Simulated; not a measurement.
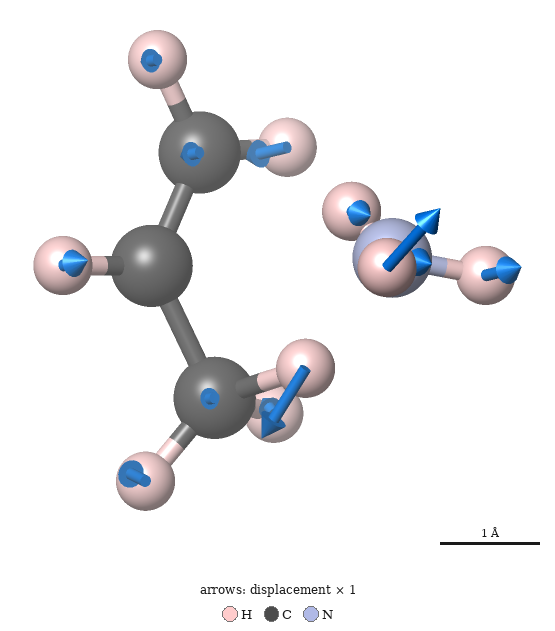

This is a relaxation of C$_{3}$H$_{9}$N (started from a transition state, displaced along its imaginary mode). The starting structure is drawn; blue arrows show the displacements, at their true length. The two geometries are superimposed by the best rigid fit.

The picture is a ball-and-stick view, seen at a tilt.

Computed with RKS PBE0-D4/def2-TZVP.

The input:
```yaml
crystal:
  periodic: [false, false, false]
  atoms:
    - {symbol: H, position_ang: [1.159437, 0.030880, -0.581563]}
    - {symbol: C, position_ang: [0.307771, -1.126323, 1.061647]}
    - {symbol: C, position_ang: [-0.793762, -0.753367, 0.464503]}
    - {symbol: H, position_ang: [-1.374928, -1.515836, -0.060842]}
    - {symbol: C, position_ang: [-1.261821, 0.632201, 0.188663]}
    - {symbol: H, position_ang: [-0.296182, 0.861392, -0.683355]}
    - {symbol: N, position_ang: [1.167017, 0.566843, -1.047517]}
    - {symbol: H, position_ang: [0.914049, -0.401224, 1.644454]}
    - {symbol: H, position_ang: [0.677357, -2.137212, 1.032679]}
    - {symbol: H, position_ang: [-1.033069, 1.358518, 0.986738]}
    - {symbol: H, position_ang: [-2.331833, 0.697106, -0.102855]}
    - {symbol: H, position_ang: [1.695427, 1.416014, -0.855091]}
    - {symbol: H, position_ang: [1.170537, 0.370907, -2.047362]}
basis:
  gaussian: {orbitals: def2-TZVP}
hamiltonian: {xc: pbe0, dispersion: d4}
relax: {f_tol: 0.005, max_steps: 200}
```

Command:
```bash
dft run in.yaml --threads 4 --pin off --events-out ev --progress --plain --max-ram 9574MiB
```

> What did the optimiser do to the structure, and how much energy did it gain?

Over 20 accepted moves (21 points after the start) the energy falls by 5.615 eV. Largest force component: 31 eV/Å at the start, 0.002 eV/Å at the end. The line search rejected the trial step at point 13 of the run, counted from 0. The atom that moves furthest after the best rigid fit is H13 (0.91 Å). By element the largest moves are H 0.91 Å, N 0.73 Å, C 0.32 Å. Near-neighbour distances that change, for instance: H6–N7 1.536 → 2.872 Å, H1–N7 0.710 → 1.015 Å, C5–H6 1.321 → 1.094 Å, C2–H8 1.110 → 1.086 Å. Among the angles between lasting bonds that change: C3–C5–H6 93.1° → 110.2°, H6–C5–H11 121.4° → 107.2°, H1–N7–H12 120.7° → 107.1°. Among other motions, groups turn about C3–C5 by about 35°. Cost: 47 s on 4 threads of Arm Neoverse V1, on a shared host.
